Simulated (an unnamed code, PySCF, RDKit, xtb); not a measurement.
# Which structure has the formula CH5AlBeO2?, part 2 of 3

Task: start from the formula CH5AlBeO2, draw up candidate structures, narrow them down in stages, and characterise the one that lies lowest at 298.15 K.

xtb, the unnamed code and PySCF; isolated molecules.

### Step 6. Refinement at PBE0-D3(BJ)/def2-SVP

3 candidates are relaxed at PBE0-D3(BJ)/def2-SVP (chosen among the lowest in one piece). The first, c347:

The input, input.yaml:

```yaml
crystal:
  periodic: [false, false, false]
  atoms:
    - {symbol: C, position_ang: [0.781041, 2.091497, 0.076213]}
    - {symbol: Al, position_ang: [0.224763, 0.569842, -1.086023]}
    - {symbol: Be, position_ang: [-1.778377, -1.642077, -0.289731]}
    - {symbol: O, position_ang: [-0.852725, -0.599199, -0.624580]}
    - {symbol: O, position_ang: [-2.663364, -2.631960, 0.049240]}
    - {symbol: H, position_ang: [1.284785, 1.758204, 0.990207]}
    - {symbol: H, position_ang: [0.763243, 0.368205, -2.513593]}
    - {symbol: H, position_ang: [1.472472, 2.756069, -0.447102]}
    - {symbol: H, position_ang: [-3.273752, -3.310282, 0.277477]}
    - {symbol: H, position_ang: [-0.068246, 2.701721, 0.402572]}
basis:
  gaussian: {orbitals: def2-SVP}
relax: {f_tol: 0.003}
hamiltonian: {xc: {name: PBE0}, dispersion: d3bj}
scf: {lower_state_search: "off"}
```

On the command line:

```
$ dft run input.yaml --threads 2 --pin off --max-ram 4350MiB --events-out events.jsonl --progress --plain --runs-dir runs
```

Log, shortened:

```text
Warning: RAYON_NUM_THREADS=2 ignored (pool sized by the plan → 2); use --threads N
[...]
Functional definition: PBE0
  name "PBE0"
[...]
1009 factors; integrals over basis functions are off by at most 3.2e-4 eV
[...]
mean field -12199.44503694 eV, -448.3213360269 hartree, gradient 2.3e-6 eV, S^2 0.000000; 0 other end points of the search recorded, 0 dependent functions left out
[...]
Atom 6 at     1.131826     0.060115    -2.274713 Å, force    -0.001071     0.000525     0.002238 eV/Å
Atom 7 at     0.718726     2.985336    -0.621656 Å, force    -0.000479     0.000051    -0.000058 eV/Å
Atom 8 at    -3.225947    -3.309205    -0.183970 Å, force    -0.000205    -0.000124    -0.000172 eV/Å
Atom 9 at     0.083354     2.268237     0.883384 Å, force     0.000312    -0.000065     0.000046 eV/Å
Dipole moment:    -0.004408    -0.108508    -0.077851 e Å
Checks for a lower state left out: stability, starts, cluster_reference, orbital_swaps, neighbouring_geometries, increment
```

Wall time 1.7 min (2 threads of Arm Neoverse V2, shared host).

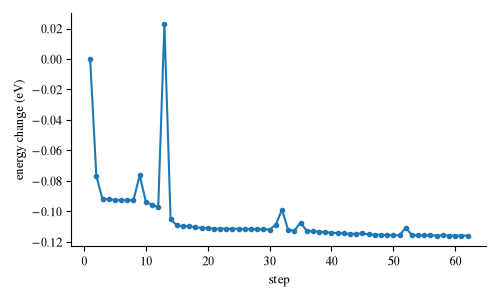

Energy along the run, all evaluated steps.

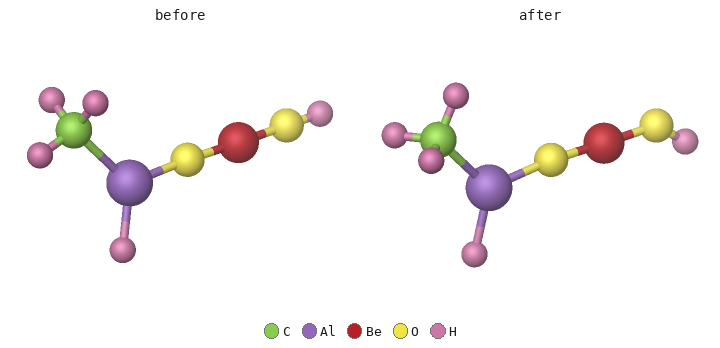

Before and after, at one scale.

After the run. Bond lengths: C1–Al2 1.948 Å, Al2–O4 1.700 Å, Be3–O4 1.417 Å, Be3–O5 1.413 Å, C1–H6 1.104 Å, Al2–H7 1.590 Å, C1–H8 1.103 Å, O5–H9 0.953 Å, C1–H10 1.101 Å. Some angles: C1–Al2–O4 121.1°, Al2–O4–Be3 173.2°, O4–Be3–O5 178.9°, C1–Al2–H7 122.1°, O4–Al2–H7 116.8°, Al2–C1–H6 110.7°, Al2–C1–H8 111.0°, Al2–C1–H10 112.9°, Be3–O5–H9 138.4°, H6–C1–H8 106.2°.

### Step 7. After refinement

| label | spin | r2SCAN-D4/def2-SVP (kcal/mol) | PBE0-D3(BJ)/def2-SVP, relaxed (kcal/mol) | time |
| --- | --- | --- | --- | --- |
| c347 | singlet | 0.0 | 0.0 | 1.7 min |
| c401b | singlet | 4.2 | 1.9 | 25 s |
| c997b | singlet | 5.1 | 3.7 | 53 s |

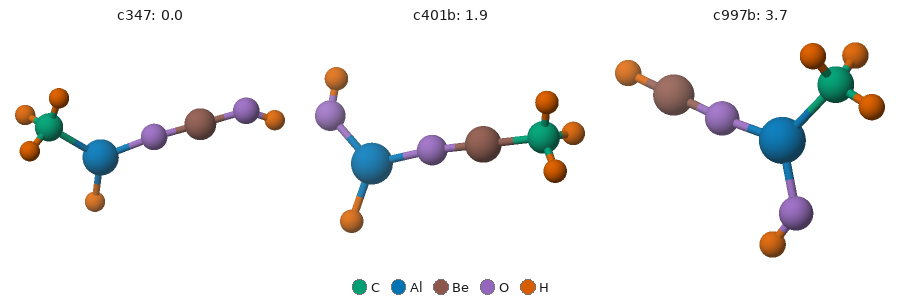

The relaxed structures, with energies at PBE0-D3(BJ)/def2-SVP in kcal/mol.

### Step 8. Are they minima? Harmonic frequencies

The lowest few in one piece go on as finalists. Harmonic vibrations at PBE0-D3(BJ)/def2-SVP test each finalist and give the zero-point energy and the thermal terms. The first, c347:

The input, input.yaml:

```yaml
basis:
  gaussian:
    orbitals: def2-SVP
crystal:
  periodic: [false, false, false]
  atoms:
    - {symbol: C, position_ang: [0.761467, 2.098023, 0.032940]}
    - {symbol: Al, position_ang: [0.337426, 0.477280, -0.961557]}
    - {symbol: Be, position_ang: [-1.901477, -1.530182, -0.162262]}
    - {symbol: O, position_ang: [-0.907169, -0.564303, -0.454469]}
    - {symbol: O, position_ang: [-2.900610, -2.478656, 0.151391]}
    - {symbol: H, position_ang: [1.792244, 2.055376, 0.425593]}
    - {symbol: H, position_ang: [1.131826, 0.060115, -2.274713]}
    - {symbol: H, position_ang: [0.718726, 2.985336, -0.621656]}
    - {symbol: H, position_ang: [-3.225947, -3.309205, -0.183970]}
    - {symbol: H, position_ang: [0.083354, 2.268237, 0.883384]}
phonons: {}
scf:
  lower_state_search: off
hamiltonian:
  xc: pbe0
  dispersion: d3bj
```

On the command line:

```
$ dft run input.yaml --threads 2 --pin off --max-ram 4350MiB --events-out events.jsonl --progress --plain --runs-dir runs
```

Log, shortened:

```text
Warning: RAYON_NUM_THREADS=2 ignored (pool sized by the plan → 2); use --threads N
[... 2 set-up lines as earlier in the session ...]
[...]
1010 factors; integrals over basis functions are off by at most 3.3e-4 eV
[...]
mean field -12199.56047734 eV, -448.3255783830 hartree, gradient 2.6e-6 eV, S^2 0.000000; 0 other end points of the search recorded, 0 dependent functions left out
[...]
Atom 9 at     0.083354     2.268237     0.883384 Å, force     0.000313    -0.000068     0.000045 eV/Å
Dipole moment:    -0.004409    -0.108508    -0.077850 e Å
Vibrations: 37.60 44.51 56.28 90.03 204.30 312.60 404.36 445.26 454.57 492.57 601.51 672.86 677.17 771.07 1013.79 1209.22 1419.54 1422.30 1655.61 1930.75 3043.39 3133.92 3161.46 4077.08 cm⁻¹, zero-point energy 1.694354 eV
Checks for a lower state left out: stability, starts, cluster_reference, orbital_swaps, neighbouring_geometries, increment
```

Run time: 74 s. Hardware: 2 threads of Arm Neoverse V2, shared host.

### Step 9. Thermal terms of the finalists

At 298.15 K and 1 atm, ideal gas, rigid rotor and harmonic oscillator:

| label | SMILES | spin | point group | lowest mode (cm⁻¹) | zero-point (kcal/mol) | G − E (kcal/mol) |
| --- | --- | --- | --- | --- | --- | --- |
| c347 | [CH3][AlH][O][Be][OH] | singlet | C1 | 38 | 39.1 | 17.5 |
| c401b | [CH3][Be][O][AlH][OH] | singlet | C1 | 17 | 39.5 | 17.7 |
| c997b | [BeH][O][Al]([CH3])[OH] | singlet | Cs | 40 | 39.3 | 18.6 |

Chiral structures get −RT ln 2 for their mirror image.

### Step 10. Last filter: a higher level

Each finalist gets a single point at CCSD(T)/def2-SVP + MP2/def2-TZVPP - MP2/def2-SVP.

c347, CCSD(T)/def2-SVP:

Edit input.yaml of step 8 so:

```diff
@@ -1,4 +1 @@
-basis:
-  gaussian:
-    orbitals: def2-SVP
 crystal:
@@ -16,7 +13,6 @@
     - {symbol: H, position_ang: [0.083354, 2.268237, 0.883384]}
-phonons: {}
-scf:
-  lower_state_search: off
-hamiltonian:
-  xc: pbe0
-  dispersion: d3bj
+basis:
+  gaussian: {orbitals: def2-SVP}
+total_charge: 0
+magnetization: {spin_polarized: false, initial_magnetization: 0}
+correlation: {method: ccsd_t, frozen_orbitals: {Al: 5, O: 1, H: 0, Be: 0, C: 1}}
```

On the command line:

```
$ dft run input.yaml --threads 2 --pin off --max-ram 4350MiB --events-out events.jsonl --progress --plain --runs-dir runs
```

Log, shortened:

```text
Warning: RAYON_NUM_THREADS=2 ignored (pool sized by the plan → 2); use --threads N
Functional definition: HF
  name "HF"
[...]
949 factors; integrals over basis functions are off by at most 1.1e-3 eV
[...]
mean field -12163.75214203 eV, -447.0096463322 hartree, gradient 1.8e-6 eV, S^2 0.000000; 0 other end points of the search recorded, 0 dependent functions left out
8 core orbitals not correlated, not the lowest: weight in the atoms' cores, before any rotation towards them, 1.000 or more for the frozen orbitals, at most 0.000 for the correlated occupied ones
reference -12163.75214203 eV, -447.0096463322 hartree; 14, 14 occupied and 72, 72 virtual orbitals, 949 factors
second order -16.61206492 eV of doubles, -0.00000000 eV of singles
cycle   1  -16.99998251 eV  change   -3.9e-1 eV  update   9.9e-2
[...]
cycle   9  -17.52580784 eV  change   -1.0e-5 eV  update   2.3e-5
perturbative correction -0.37044655 eV, -0.0136136596 hartree
Total energy: -12181.64839642 eV, -447.6673215504 hartree
```

Run time: 5.4 s. Hardware: 2 threads of Arm Neoverse V2, shared host.

### Step 11. c347 at MP2/def2-TZVPP

Edit input.yaml of step 10 so:

```diff
@@ -1 +1,4 @@
+basis:
+  gaussian:
+    orbitals: def2-TZVPP
 crystal:
@@ -13,6 +16,4 @@
     - {symbol: H, position_ang: [0.083354, 2.268237, 0.883384]}
-basis:
-  gaussian: {orbitals: def2-SVP}
-total_charge: 0
-magnetization: {spin_polarized: false, initial_magnetization: 0}
-correlation: {method: ccsd_t, frozen_orbitals: {Al: 5, O: 1, H: 0, Be: 0, C: 1}}
+correlation:
+  method: mp2
+  frozen_orbitals: {Al: 5, O: 1, H: 0, Be: 0, C: 1}
```

On the command line:

```
$ dft run input.yaml --threads 2 --pin off --max-ram 4350MiB --events-out events.jsonl --progress --plain --runs-dir runs
```

Log, shortened:

```text
Warning: RAYON_NUM_THREADS=2 ignored (pool sized by the plan → 2); use --threads N
[... 2 set-up lines as earlier in the session ...]
[...]
1377 factors; integrals over basis functions are off by at most 1.1e-3 eV
[...]
mean field -12172.99287784 eV, -447.3492371097 hartree, gradient 1.6e-6 eV, S^2 0.000000; 0 other end points of the search recorded, 0 dependent functions left out
8 core orbitals not correlated, not the lowest: weight in the atoms' cores, before any rotation towards them, 1.000 or more for the frozen orbitals, at most 0.000 for the correlated occupied ones
reference -12172.99287784 eV, -447.3492371097 hartree; 14, 14 occupied and 202, 202 virtual orbitals, 1377 factors
second order -21.88613755 eV of doubles, -0.00000000 eV of singles
Total energy: -12194.87901539 eV, -448.1535378298 hartree
```

It took 3.6 s on 2 threads of Arm Neoverse V2, shared host.

### Step 12. c401b at CCSD(T)/def2-SVP

The input, input.yaml:

```yaml
crystal:
  periodic: [false, false, false]
  atoms:
    - {symbol: C, position_ang: [1.825720, -0.091862, 0.851164]}
    - {symbol: Al, position_ang: [-2.887595, 0.418716, 0.166909]}
    - {symbol: Be, position_ang: [0.184556, 0.143210, 0.607141]}
    - {symbol: O, position_ang: [-1.205488, 0.345793, 0.399893]}
    - {symbol: O, position_ang: [-3.693407, 1.888419, -0.100620]}
    - {symbol: H, position_ang: [2.379396, -0.162905, -0.101261]}
    - {symbol: H, position_ang: [2.031189, -1.021717, 1.409485]}
    - {symbol: H, position_ang: [2.283194, 0.732796, 1.425025]}
    - {symbol: H, position_ang: [-3.779328, -0.873889, 0.186827]}
    - {symbol: H, position_ang: [-3.302231, 2.761720, -0.143127]}
basis:
  gaussian:
    orbitals: def2-SVP
correlation:
  method: ccsd_t
  frozen_orbitals: {Al: 5, O: 1, H: 0, Be: 0, C: 1}
```

On the command line:

```
$ dft run input.yaml --threads 2 --pin off --max-ram 4350MiB --events-out events.jsonl --progress --plain --runs-dir runs
```

Log, shortened:

```text
Warning: RAYON_NUM_THREADS=2 ignored (pool sized by the plan → 2); use --threads N
[... 2 set-up lines as earlier in the session ...]
[...]
949 factors; integrals over basis functions are off by at most 9.5e-4 eV
[...]
mean field -12163.74365011 eV, -447.0093342599 hartree, gradient 8.5e-6 eV, S^2 0.000000; 0 other end points of the search recorded, 0 dependent functions left out
8 core orbitals not correlated, not the lowest: weight in the atoms' cores, before any rotation towards them, 1.000 or more for the frozen orbitals, at most 0.000 for the correlated occupied ones
reference -12163.74365011 eV, -447.0093342599 hartree; 14, 14 occupied and 72, 72 virtual orbitals, 949 factors
second order -16.59781613 eV of doubles, -0.00000000 eV of singles
cycle   1  -16.97867703 eV  change   -3.8e-1 eV  update   1.0e-1
[...]
cycle   9  -17.51413017 eV  change   -5.2e-6 eV  update   1.7e-5
perturbative correction -0.37431530 eV, -0.0137558336 hartree
Total energy: -12181.63209558 eV, -447.6667225058 hartree
```

Wall time 5.4 s (2 threads of Arm Neoverse V2, shared host).

### Step 13. Free energies and the winner

Energies in kcal/mol from c401b; G adds the thermal terms to the CCSD(T)/def2-SVP + MP2/def2-TZVPP - MP2/def2-SVP energy. The columns left of the relaxed level are at the tight-binding geometries.

| label | SMILES | spin | GFN2-xTB | HF/STO-3G | r2SCAN-D4/def2-SVP | PBE0-D3(BJ)/def2-SVP | HF/def2-SVP | MP2/def2-SVP | CCSD(T)/def2-SVP + MP2/def2-TZVPP - MP2/def2-SVP | G | share at equilibrium | T1 |
| --- | --- | --- | --- | --- | --- | --- | --- | --- | --- | --- | --- | --- |
| c401b | [CH3][Be][O][AlH][OH] | singlet | 0.0 | 0.0 | 0.0 | 0.0 | 0.0 | 0.0 | 0.0 | 0.0 | 81.2 % | 0.013 |
| c997b | [BeH][O][Al]([CH3])[OH] | singlet | -11.6 | -10.0 | 0.9 | 1.8 | 1.9 | 1.0 | 0.1 | 1.0 | 14.6 % | 0.013 |
| c347 | [CH3][AlH][O][Be][OH] | singlet | 5.1 | -26.4 | -4.2 | -1.9 | -0.2 | -0.5 | 2.0 | 1.8 | 4.2 % | 0.013 |

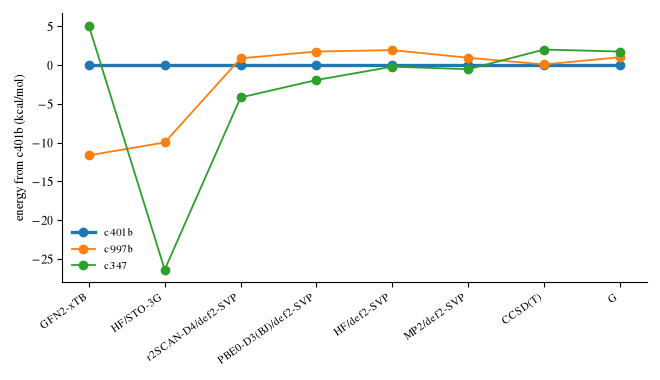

The finalists at each level, measured from c401b.

Lowest found: c401b, `[CH3][Be][O][AlH][OH]`, a singlet of point group C1. Bond lengths: C1–Be3 1.676 Å, Al2–O4 1.700 Å, Be3–O4 1.420 Å, Al2–O5 1.697 Å, C1–H6 1.104 Å, C1–H7 1.104 Å, C1–H8 1.104 Å, Al2–H9 1.570 Å, O5–H10 0.958 Å. Some angles: C1–Be3–O4 179.9°, Al2–O4–Be3 174.2°, O4–Al2–O5 121.9°, Be3–C1–H6 112.0°, Be3–C1–H7 112.0°, Be3–C1–H8 112.1°, O4–Al2–H9 121.7°, O5–Al2–H9 116.4°, Al2–O5–H10 127.1°, H6–C1–H7 106.8°.

```xyz
10

C     1.8257   -0.0919    0.8512
Al   -2.8876    0.4187    0.1669
Be    0.1846    0.1432    0.6071
O    -1.2055    0.3458    0.3999
O    -3.6934    1.8884   -0.1006
H     2.3794   -0.1629   -0.1013
H     2.0312   -1.0217    1.4095
H     2.2832    0.7328    1.4250
H    -3.7793   -0.8739    0.1868
H    -3.3022    2.7617   -0.1431
```

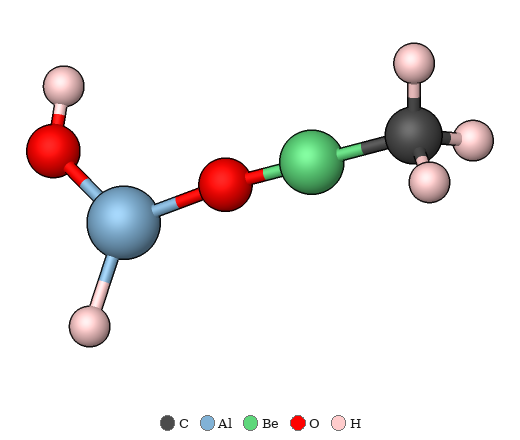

The lowest structure found, seen from a chosen angle (carbon dark grey, aluminium light blue, beryllium green, oxygen red, hydrogen pink).

### Step 14. Density, orbitals and dipole (PBE0/def2-TZVPD)

Edit input.yaml of step 12 so:

```diff
@@ -15,5 +15,5 @@
   gaussian:
-    orbitals: def2-SVP
-correlation:
-  method: ccsd_t
-  frozen_orbitals: {Al: 5, O: 1, H: 0, Be: 0, C: 1}
+    orbitals: def2-TZVPD
+hamiltonian:
+  xc: pbe0
+output: {forces: true, orbitals: {seedname: orbitals}}
```

On the command line:

```
$ dft run input.yaml --threads 2 --pin off --max-ram 4350MiB --events-out events.jsonl --progress --plain --runs-dir runs
```

Log, shortened:

```text
Warning: RAYON_NUM_THREADS=2 ignored (pool sized by the plan → 2); use --threads N
[... 2 set-up lines as earlier in the session ...]
[...]
1248 factors; their error is unknown
[...]
mean field -12208.71180224 eV, -448.6618833703 hartree, gradient 6.3e-5 eV, S^2 0.000000; 0 other end points of the search recorded, 0 dependent functions left out
[...]
reference -12208.71185180 eV, -448.6618851916 hartree; 22, 22 occupied and 205, 205 virtual orbitals, 1248 factors
[...]
Atom 5 at     2.379396    -0.162905    -0.101261 Å, force    -0.139843     0.017518     0.253062 eV/Å
Atom 6 at     2.031189    -1.021717     1.409485 Å, force    -0.047716     0.244639    -0.147323 eV/Å
Atom 7 at     2.283194     0.732796     1.425025 Å, force    -0.116590    -0.219398    -0.151842 eV/Å
Atom 8 at    -3.779328    -0.873889     0.186827 Å, force     0.031809     0.026160     0.002366 eV/Å
Atom 9 at    -3.302231     2.761720    -0.143127 Å, force    -0.006033    -0.172521     0.018093 eV/Å
Dipole moment:     0.213505     0.123144     0.015383 e Å
```

Wall time 6.6 s (2 threads of Arm Neoverse V2, shared host); peak memory 0.56 GiB.

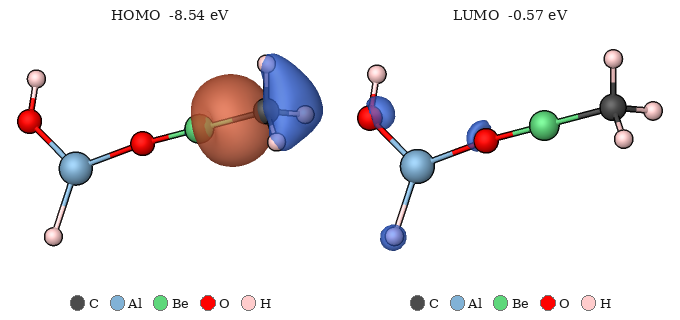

Frontier orbitals of this run, surfaces at ±0.2 Å^-3/2.

[end of part 2 of 3]
